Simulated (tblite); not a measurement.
**Geometry relaxation, with input and output: Si$_{3}$H$_{8}$O$_{2}$ (part 1 of 2)**

The run: geometry relaxation of Si$_{3}$H$_{8}$O$_{2}$, SMILES [SiH3]O[SiH2]O[SiH3]. Method and program: GFN2-xTB geometry optimisation, gas phase (tblite 0.8.0).

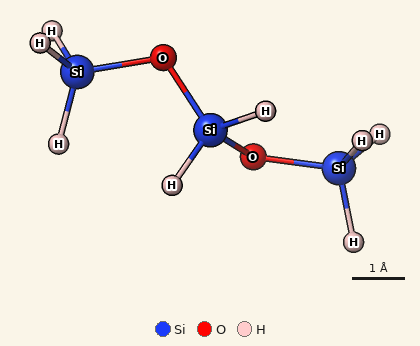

Fig. 1: The structure as given in the input (ball-and-stick view, seen at an oblique angle).

**The input**
```
{"job": {"kind": "relax", "xc": "GFN2-xTB", "basis": "xTB"}, "charge": 0, "multiplicity": 1}
Si     2.671956    -0.485505    -0.178084
O      1.118026    -0.027223    -0.683940
Si    -0.089430    -0.351727     0.490489
O     -1.039386     0.996635     0.887874
Si    -2.594026     0.967926     0.201957
H      2.731751    -0.829045     1.255206
H      3.648647     0.600851    -0.415687
H      3.072721    -1.680975    -0.926731
H      0.657682    -0.698402     1.742531
H     -0.866950    -1.517586     0.154501
H     -3.639042     0.804895     1.252081
H     -2.801401    -0.101440    -0.753900
H     -2.841482     2.323666    -0.370130
```

The first line tells a small driver script what to run in tblite; the rest is the geometry in Å.

Launched with:
```bash
OMP_NUM_THREADS=1 python <driver script> task.json out
```

**Output**
```
step      E/eV     max force
  0    -478.47909    2.709
  1    -478.73952    1.887
  2    -478.96725    1.270
  3    -479.03254    1.055
  4    -479.16275    0.860
  5    -479.21068    0.892
  6    -479.34026    0.786
  7    -479.36901    0.562
  8    -479.40867    0.439
  9    -479.44089    0.533
 10    -479.49000    0.686
 11    -479.53878    0.681
 12    -479.58285    0.420
 13    -479.60122    0.295
 14    -479.60937    0.280
 15    -479.62265    0.264
 16    -479.64173    0.352
 17    -479.66755    0.438
 18    -479.68932    0.427
 19    -479.70541    0.206
 20    -479.70728    0.206
 21    -479.71167    0.110
 22    -479.71264    0.101
 23    -479.71603    0.107
 24    -479.71807    0.113
 25    -479.71993    0.091
 26    -479.72063    0.067
 27    -479.72106    0.054
 28    -479.72151    0.055
 29    -479.72206    0.056
 30    -479.72252    0.049
 31    -479.72284    0.045
 32    -479.72308    0.041
 33    -479.72331    0.036
 34    -479.72359    0.045
 35    -479.72392    0.054
 36    -479.72426    0.050
 37    -479.72459    0.053
 38    -479.72494    0.043
 39    -479.72543    0.056
 40    -479.72625    0.083
 41    -479.72759    0.113
 42    -479.72941    0.135
 43    -479.73142    0.114
 44    -479.73312    0.081
 45    -479.73429    0.068
 46    -479.73529    0.070
 47    -479.73611    0.075
 48    -479.73703    0.085
 49    -479.73782    0.076
 50    -479.73930    0.089
 51    -479.74036    0.084
 52    -479.74110    0.068
 53    -479.74171    0.050
 54    -479.74216    0.064
 55    -479.74271    0.091
 56    -479.74337    0.082
 57    -479.74408    0.049
 58    -479.74439    0.043
 59    -479.74467    0.042
 60    -479.74491    0.062
 61    -479.74531    0.069
 62    -479.74599    0.077
 63    -479.74676    0.063
 64    -479.74713    0.063
 65    -479.74771    0.074
 66    -479.74812    0.076
 67    -479.74922    0.072
 68    -479.75045    0.119
 69    -479.75197    0.145
 70    -479.75305    0.125
 71    -479.75378    0.107
 72    -479.75448    0.087
 73    -479.75528    0.157
 74    -479.75658    0.116
 75    -479.75882    0.091
 76    -479.75953    0.072
 77    -479.76016    0.067
 78    -479.76071    0.093
 79    -479.76161    0.074
 80    -479.76227    0.087
 81    -479.76297    0.117
 82    -479.76394    0.076
 83    -479.76456    0.043
 84    -479.76489    0.038
 85    -479.76514    0.054
 86    -479.76568    0.088
 87    -479.76649    0.112
 88    -479.76762    0.144
 89    -479.76917    0.122
 90    -479.77056    0.113
 91    -479.77241    0.078
 92    -479.77356    0.085
 93    -479.77601    0.096
 94    -479.77730    0.163
 95    -479.77940    0.121
 96    -479.78159    0.111
 97    -479.78336    0.095
 98    -479.78455    0.099
 99    -479.78561    0.078
100    -479.78624    0.061
101    -479.78678    0.091
102    -479.78728    0.094
103    -479.78790    0.093
104    -479.78833    0.079
105    -479.78863    0.073
106    -479.78895    0.055
107    -479.78941    0.046
108    -479.78996    0.044
109    -479.79051    0.049
110    -479.79095    0.040
111    -479.79126    0.034
112    -479.79150    0.035
113    -479.79178    0.040
114    -479.79214    0.042
115    -479.79255    0.037
116    -479.79295    0.033
117    -479.79328    0.040
118    -479.79354    0.040
119    -479.79375    0.031
120    -479.79394    0.034
121    -479.79419    0.048
122    -479.79450    0.057
123    -479.79487    0.063
124    -479.79524    0.055
125    -479.79560    0.057
126    -479.79596    0.068
127    -479.79646    0.078
128    -479.79666    0.108
129    -479.79752    0.063
130    -479.79818    0.045
131    -479.79865    0.041
132    -479.79894    0.037
133    -479.79927    0.048
134    -479.79959    0.051
135    -479.79980    0.030
136    -479.79992    0.022
137    -479.79998    0.021
138    -479.80004    0.022
139    -479.80012    0.022
140    -479.80021    0.023
141    -479.80028    0.024
142    -479.80031    0.014
143    -479.80033    0.009
144    -479.80034    0.008
145    -479.80036    0.008
146    -479.80037    0.010
147    -479.80039    0.011
148    -479.80041    0.011
149    -479.80043    0.015
150    -479.80046    0.017
151    -479.80049    0.017
152    -479.80053    0.019
153    -479.80056    0.018
154    -479.80059    0.016
155    -479.80062    0.017
156    -479.80066    0.020
157    -479.80071    0.024
158    -479.80078    0.026
159    -479.80087    0.031
160    -479.80102    0.038
161    -479.80123    0.058
162    -479.80154    0.073
163    -479.80188    0.070
164    -479.80205    0.040
165    -479.80185    0.060
166    -479.80228    0.021
167    -479.80232    0.018
168    -479.80241    0.017
169    -479.80246    0.014
170    -479.80249    0.013
171    -479.80250    0.009
172    -479.80252    0.009
173    -479.80252    0.010
174    -479.80254    0.011
175    -479.80256    0.016
176    -479.80259    0.020
177    -479.80265    0.023
178    -479.80275    0.031
179    -479.80291    0.044
180    -479.80312    0.049
181    -479.80338    0.042
182    -479.80369    0.052
183    -479.80409    0.061
184    -479.80470    0.065
185    -479.80561    0.084
186    -479.80636    0.088
187    -479.80649    0.161
188    -479.80739    0.146
189    -479.80784    0.103
190    -479.80910    0.064
191    -479.80869    0.166
192    -479.81001    0.056
193    -479.81056    0.057
194    -479.81143    0.064
195    -479.81194    0.086
196    -479.81245    0.076
197    -479.81267    0.100
198    -479.81335    0.061
199    -479.81363    0.041
200    -479.81395    0.047
201    -479.81395    0.047
202    -479.81581    0.030
203    -479.81625    0.043
204    -479.81677    0.020
205    -479.81695    0.042
206    -479.81712    0.023
207    -479.81714    0.026
208    -479.81697    0.054
209    -479.81722    0.006
```

**Trajectory as extended XYZ (Å, eV, eV/Å), 28 frames, from step=0 to step=209**
```
13
Properties=species:S:1:pos:R:3:forces:R:3 step=0 energy=-478.47909
Si    2.6720   -0.4855   -0.1781   -0.1030   0.3780  -0.6300
O     1.1180   -0.0272   -0.6839   -0.0720  -0.8790   2.3780
Si   -0.0894   -0.3517    0.4905    1.1210   1.5440   0.4110
O    -1.0394    0.9966    0.8879   -0.5350  -2.0540  -1.6830
Si   -2.5940    0.9679    0.2020    0.0890   1.2740   0.8520
H     2.7318   -0.8290    1.2552    0.0520   0.0910  -0.3130
H     3.6486    0.6009   -0.4157   -0.5160  -0.1100  -0.0590
H     3.0727   -1.6810   -0.9267   -0.2530   0.1070  -0.0440
H     0.6577   -0.6984    1.7425   -0.7410   0.4040  -0.3650
H    -0.8669   -1.5176    0.1545   -0.0610  -0.0960  -0.3920
H    -3.6390    0.8049    1.2521    0.5690  -0.0790  -0.1020
H    -2.8014   -0.1014   -0.7539    0.0910  -0.0600  -0.1760
H    -2.8415    2.3237   -0.3701    0.3600  -0.5200   0.1230
13
Properties=species:S:1:pos:R:3:forces:R:3 step=8 energy=-479.40867
Si    2.7634   -0.5028   -0.1970   -0.1170  -0.0170   0.1720
O     1.1983   -0.0731   -0.3642   -0.1200  -0.0360   0.1050
Si   -0.0687   -0.4088    0.5940   -0.0520  -0.1730  -0.0360
O    -1.1214    0.8149    0.6109    0.0780   0.0630   0.0990
Si   -2.6827    1.0216    0.1856    0.1760  -0.2170  -0.1420
H     2.8350   -0.8366    1.2331    0.3710  -0.0780  -0.1360
H     3.5369    0.6998   -0.5101   -0.0780  -0.1490  -0.0920
H     2.9901   -1.6974   -1.0268   -0.0100   0.2580   0.0780
H     0.4824   -0.5754    1.9475   -0.3930   0.0480  -0.1890
H    -0.7974   -1.5463    0.0026    0.3600   0.0890   0.1810
H    -3.5269    0.7888    1.3737    0.1910   0.1080  -0.2040
H    -2.8538   -0.0522   -0.8073   -0.3590   0.2290   0.0410
H    -2.7263    2.3696   -0.3857   -0.0460  -0.1240   0.1230
13
Properties=species:S:1:pos:R:3:forces:R:3 step=16 energy=-479.64173
Si    2.8218   -0.4957   -0.1497   -0.1030  -0.0280  -0.0400
O     1.2627   -0.0863   -0.0535   -0.0780   0.0980   0.1190
Si   -0.1101   -0.4854    0.6834   -0.0190  -0.2120  -0.0360
O    -1.1331    0.7187    0.3981    0.1200   0.0000  -0.1150
Si   -2.6914    1.0156    0.1046    0.0360   0.1110   0.0950
H     3.2327   -0.9144    1.1812    0.1640  -0.0170   0.0970
H     3.4050    0.7200   -0.6628    0.2510   0.2450  -0.0360
H     2.9177   -1.5917   -1.0973    0.0610  -0.2010  -0.1040
H     0.0655   -0.4946    2.1377   -0.0030  -0.1630  -0.2040
H    -0.5667   -1.6851   -0.0304    0.0050   0.0730   0.3120
H    -3.3410    0.8278    1.3901   -0.2320  -0.0200   0.1200
H    -3.1780    0.0843   -0.8965   -0.1240  -0.1120  -0.1200
H    -2.6560    2.3888   -0.3486   -0.0770   0.2280  -0.0870
13
Properties=species:S:1:pos:R:3:forces:R:3 step=24 energy=-479.71807
Si    2.8601   -0.4781   -0.1576   -0.0810  -0.0310   0.0390
O     1.3167   -0.0757    0.1434    0.0410  -0.0760   0.0130
Si   -0.1295   -0.5212    0.7028    0.0270   0.0670  -0.0840
O    -1.1462    0.6416    0.2302   -0.0450  -0.0960  -0.0010
Si   -2.7107    1.0474    0.0820    0.0940   0.0280   0.0560
H     3.4580   -0.9180    1.1057    0.0010   0.0470  -0.0350
H     3.4256    0.7501   -0.6975    0.0360   0.0370   0.0120
H     2.8948   -1.5801   -1.1222   -0.0340   0.0280   0.0130
H    -0.1019   -0.5475    2.1578    0.0250   0.0020   0.0100
H    -0.4988   -1.7832    0.0754   -0.0290  -0.0150   0.0140
H    -3.3395    0.8528    1.3877   -0.0300   0.0240   0.0110
H    -3.3362    0.1753   -0.9060   -0.0150  -0.0490  -0.0550
H    -2.6634    2.4387   -0.3456    0.0090   0.0340   0.0050
13
Properties=species:S:1:pos:R:3:forces:R:3 step=32 energy=-479.72308
Si    2.8670   -0.4730   -0.1553   -0.0160  -0.0080  -0.0020
O     1.3252   -0.0987    0.1736   -0.0080   0.0090  -0.0040
Si   -0.1316   -0.5390    0.7043   -0.0020  -0.0070  -0.0240
O    -1.1624    0.5953    0.2014   -0.0070   0.0090   0.0060
Si   -2.7132    1.0508    0.0765    0.0080   0.0120   0.0110
H     3.5013   -0.8985    1.0932   -0.0060   0.0080  -0.0100
H     3.4325    0.7586   -0.6928   -0.0080   0.0240   0.0060
H     2.8680   -1.5642   -1.1290    0.0160  -0.0060  -0.0020
H    -0.1134   -0.5397    2.1592    0.0130  -0.0040   0.0270
H    -0.4988   -1.8055    0.0863   -0.0020  -0.0390   0.0120
H    -3.3418    0.8778    1.3869   -0.0090   0.0020  -0.0110
H    -3.3549    0.1886   -0.9154   -0.0060   0.0140  -0.0020
H    -2.6487    2.4497   -0.3327    0.0280  -0.0130  -0.0080
13
Properties=species:S:1:pos:R:3:forces:R:3 step=40 energy=-479.72625
Si    2.8584   -0.4631   -0.1631   -0.0310  -0.0220   0.0740
O     1.3046   -0.1131    0.1346   -0.0030  -0.0300   0.0200
Si   -0.1336   -0.5664    0.7074   -0.0010   0.0600  -0.0300
O    -1.1719    0.5706    0.2238   -0.0450  -0.0390   0.0190
Si   -2.7120    1.0585    0.0783    0.0360  -0.0230  -0.0320
H     3.4926   -0.8769    1.0909   -0.0310  -0.0040  -0.0150
H     3.4167    0.7801   -0.6721    0.0080   0.0680  -0.0460
H     2.8796   -1.5553   -1.1314    0.0350  -0.0290  -0.0420
H    -0.0743   -0.5449    2.1617   -0.0020  -0.0230   0.0150
H    -0.5104   -1.8429    0.1118    0.0090   0.0100   0.0250
H    -3.3676    0.8973    1.3792    0.0190   0.0170  -0.0450
H    -3.3560    0.2049   -0.9251    0.0140   0.0550   0.0420
H    -2.5971    2.4533   -0.3399   -0.0070  -0.0410   0.0150
13
Properties=species:S:1:pos:R:3:forces:R:3 step=48 energy=-479.73703
Si    2.8371   -0.4047   -0.1939   -0.0030  -0.0320   0.0610
O     1.2611   -0.2425    0.1373   -0.0490   0.0350   0.0090
Si   -0.1506   -0.6976    0.7736    0.0650  -0.0350   0.0220
O    -1.2815    0.3116    0.2317    0.0850  -0.0020   0.0080
Si   -2.6829    1.0924    0.0461   -0.0780  -0.0120  -0.0160
H     3.5235   -0.7946    1.0424   -0.0210   0.0170  -0.0430
H     3.2538    0.9156   -0.6586   -0.0100  -0.0360  -0.0280
H     2.9538   -1.4664   -1.1944    0.0340   0.0540  -0.0160
H    -0.0411   -0.5599    2.2210   -0.0360  -0.0060  -0.0270
H    -0.4742   -2.0206    0.2619   -0.0180  -0.0530   0.0240
H    -3.4002    1.0332    1.3183    0.0080   0.0370   0.0480
H    -3.4492    0.3873   -0.9800    0.0310  -0.0090  -0.0440
H    -2.3206    2.4482   -0.3491   -0.0060   0.0420   0.0010
13
Properties=species:S:1:pos:R:3:forces:R:3 step=56 energy=-479.74337
Si    2.8107   -0.3783   -0.2038   -0.0360   0.0270  -0.0050
O     1.2253   -0.2980    0.1181   -0.0130  -0.0180  -0.0240
Si   -0.1626   -0.7642    0.7990    0.0280  -0.0150   0.0760
O    -1.3379    0.1946    0.2595    0.0160   0.0240  -0.0140
Si   -2.6579    1.1032    0.0356    0.0140   0.0240  -0.0130
H     3.4996   -0.7512    1.0325    0.0060   0.0080  -0.0110
H     3.1617    0.9601   -0.6687    0.0010   0.0120   0.0140
H     3.0166   -1.3914   -1.2384   -0.0260  -0.0100   0.0070
H    -0.0261   -0.5767    2.2398   -0.0300   0.0010  -0.0340
H    -0.4722   -2.1162    0.3556   -0.0020  -0.0090  -0.0090
H    -3.3979    1.1226    1.2986    0.0140  -0.0040  -0.0090
H    -3.4324    0.4588   -1.0254    0.0270  -0.0010   0.0120
H    -2.1979    2.4388   -0.3463    0.0000  -0.0380   0.0120
13
Properties=species:S:1:pos:R:3:forces:R:3 step=64 energy=-479.74713
Si    2.7513   -0.3263   -0.2334   -0.0430   0.0290   0.0310
O     1.1577   -0.4163    0.0490    0.0250   0.0220   0.0180
Si   -0.1807   -0.8567    0.8398   -0.0110   0.0190   0.0200
O    -1.4090    0.0474    0.3206   -0.0060   0.0420  -0.0350
Si   -2.5901    1.1146    0.0215    0.0530  -0.0110  -0.0060
H     3.4415   -0.6693    1.0107    0.0200   0.0120  -0.0050
H     3.0168    1.0518   -0.6476   -0.0420  -0.0440   0.0150
H     3.0565   -1.2979   -1.2810   -0.0220  -0.0020  -0.0210
H    -0.0009   -0.5879    2.2622    0.0170  -0.0030  -0.0260
H    -0.4765   -2.2349    0.4755   -0.0210   0.0050  -0.0090
H    -3.3779    1.2341    1.2473   -0.0080  -0.0200   0.0270
H    -3.3710    0.5427   -1.0739    0.0180   0.0000  -0.0020
H    -1.9887    2.4008   -0.3344    0.0220  -0.0480  -0.0070
13
Properties=species:S:1:pos:R:3:forces:R:3 step=72 energy=-479.75448
Si    2.7116   -0.2921   -0.2446   -0.0070   0.0490   0.0460
O     1.1603   -0.4743    0.1728    0.0010  -0.0130  -0.0010
Si   -0.2205   -0.9116    0.8813    0.0690   0.0270   0.0260
O    -1.4094   -0.0390    0.2341   -0.0440  -0.0230   0.0100
Si   -2.5215    1.1126   -0.0001    0.0640   0.0310  -0.0500
H     3.5138   -0.6011    0.9405    0.0170  -0.0080  -0.0200
H     2.8559    1.1080   -0.6437   -0.0020  -0.0380  -0.0150
H     2.9794   -1.2306   -1.3334   -0.0100   0.0190   0.0020
H    -0.1278   -0.5871    2.2981    0.0200  -0.0080   0.0220
H    -0.4712   -2.3041    0.5468   -0.0500  -0.0120  -0.0220
H    -3.2843    1.2576    1.2391   -0.0200  -0.0200   0.0100
H    -3.3291    0.6046   -1.1058   -0.0230   0.0190   0.0000
H    -1.8281    2.3592   -0.3289   -0.0170  -0.0220  -0.0090
13
Properties=species:S:1:pos:R:3:forces:R:3 step=80 energy=-479.76227
Si    2.6034   -0.2113   -0.2626   -0.0410   0.0400   0.0110
O     1.1206   -0.6197    0.2340    0.0110  -0.0500   0.0190
Si   -0.2670   -1.0191    0.9496    0.0400   0.0130   0.0600
O    -1.4696   -0.2158    0.2364   -0.0520   0.0690  -0.0110
Si   -2.3668    1.1064   -0.0358   -0.0280  -0.0510  -0.0030
H     3.5159   -0.4614    0.8507    0.0230  -0.0020   0.0320
H     2.5541    1.2051   -0.6192    0.0080   0.0180  -0.0060
H     2.9088   -1.0627   -1.4071   -0.0030  -0.0300  -0.0470
H    -0.1819   -0.6030    2.3445    0.0200  -0.0230  -0.0020
H    -0.5342   -2.4241    0.6933    0.0060  -0.0120  -0.0270
H    -3.1594    1.3340    1.1746    0.0180   0.0270  -0.0200
H    -3.1986    0.7282   -1.1748    0.0070   0.0100  -0.0140
H    -1.4962    2.2454   -0.3274   -0.0080  -0.0100   0.0080
13
Properties=species:S:1:pos:R:3:forces:R:3 step=88 energy=-479.76762
Si    2.4975   -0.1530   -0.2815   -0.0640   0.0520   0.0060
O     1.0931   -0.7727    0.2385    0.0510   0.0270   0.0040
Si   -0.2912   -1.0957    1.0026    0.0310  -0.0350   0.0100
O    -1.5036   -0.2935    0.2998    0.0080   0.0270   0.0010
Si   -2.2554    1.0962   -0.0583   -0.0160  -0.0030  -0.0150
H     3.4587   -0.3340    0.8095   -0.0150  -0.0050  -0.0440
H     2.3207    1.2753   -0.5849   -0.0260  -0.1390   0.0270
H     2.8394   -0.9312   -1.4732   -0.0110   0.0340   0.0480
H    -0.1670   -0.6402    2.3829    0.0180  -0.0300  -0.0180
H    -0.5964   -2.5001    0.7791    0.0260   0.0280  -0.0060
H    -3.0687    1.4325    1.1131   -0.0090   0.0050  -0.0620
H    -3.0365    0.7823   -1.2539    0.0010  -0.0020   0.0570
H    -1.2614    2.1361   -0.3173    0.0070   0.0410  -0.0080
```

Time and hardware: the GFN2-xTB geometry optimisation behind this (13 atoms in its input) took 5.6 s of wall time on one thread of AMD EPYC 7R43. The host was shared, so the time is rough.
